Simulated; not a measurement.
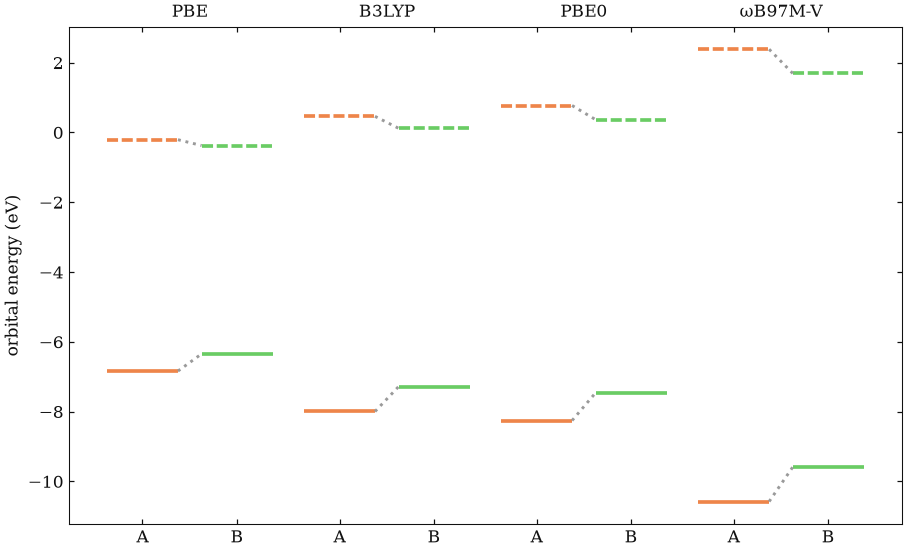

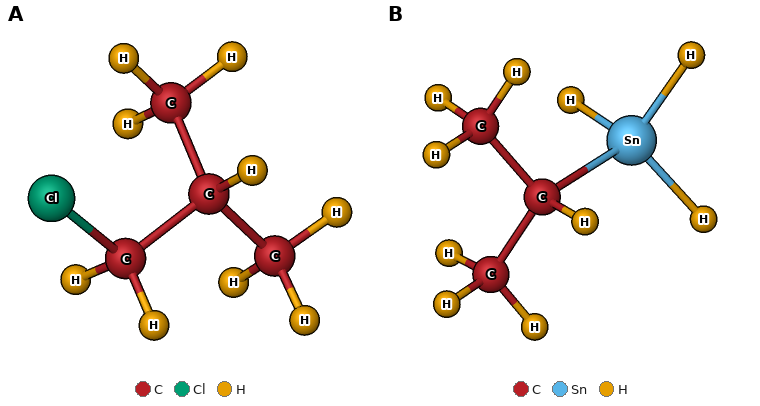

One change: A, C₄H₉Cl (SMILES CC(C)CCl), becomes B, C₃H₁₀Sn (SMILES C[CH](C)[SnH3]). CH₂Cl (bound through C) on C is replaced by SnH₃. HOMO (solid) and LUMO (dashed) computed in def2-TZVPP at PBE0-D4/def2-TZVP geometries, both minima by their frequencies, gas phase. Empty levels above zero depend strongly on the basis.

What does the change do to HOMO and LUMO?

Answer. PBE: the HOMO rises by 0.49 eV, the LUMO falls by 0.17 eV, and the separation goes from 6.63 to 5.97 eV. B3LYP: the HOMO rises by 0.72 eV, the LUMO falls by 0.34 eV, and the separation goes from 8.46 to 7.40 eV. PBE0: the HOMO rises by 0.80 eV, the LUMO falls by 0.41 eV, and the separation goes from 9.03 to 7.82 eV. ωB97M-V: the HOMO rises by 0.99 eV, the LUMO falls by 0.69 eV, and the separation goes from 12.96 to 11.28 eV.

Do the functionals agree on the effect?

Answer. They agree on the direction for both levels; the HOMO shift lies between 0.49 and 0.99 eV and the LUMO shift between −0.69 and −0.17 eV, while the separations themselves differ by up to 6.3 eV between functionals.

Caveats: core potentials past krypton; spin-orbit coupling is left out, and with Sn it can shift these values; one conformer of each flexible molecule.
